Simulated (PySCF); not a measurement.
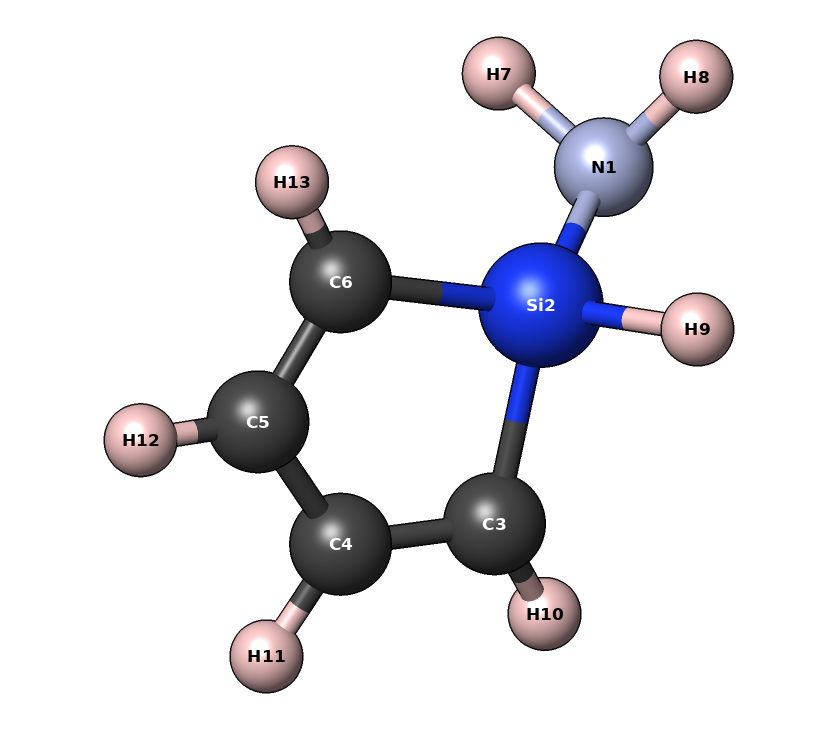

Every bond is drawn as one stick. Geometry: a distorted geometry made from a computed GFN2-xTB structure, not a minimum. Level of theory: PBE0/pcSseg-1 (PySCF 2.14.0).

List the Mayer bond orders of N1–Si2, N1–H7, N1–H8, Si2–C3, Si2–C6, Si2–H9, C3–C4, C3–H10, C4–C5, C4–H11, C5–C6, C5–H12, C6–H13.

| bond | Mayer order | length (Å) |
| --- | --- | --- |
| N1–Si2 | 1.10 | 1.668 |
| N1–H7 | 0.89 | 1.306 |
| N1–H8 | 0.90 | 1.150 |
| Si2–C3 | 0.87 | 1.838 |
| Si2–C6 | 0.82 | 1.923 |
| Si2–H9 | 0.94 | 1.610 |
| C3–C4 | 1.83 | 1.349 |
| C3–H10 | 0.94 | 1.157 |
| C4–C5 | 1.08 | 1.448 |
| C4–H11 | 0.96 | 1.102 |
| C5–C6 | 1.84 | 1.318 |
| C5–H12 | 0.98 | 1.056 |
| C6–H13 | 0.96 | 1.015 |

Time and hardware: the PBE0/pcSseg-1 NMR shielding run behind this (13 atoms in its input) took 19 s on one thread of Arm Neoverse V1, with a peak memory of 0.7 GiB. The host was shared, so the time is rough.
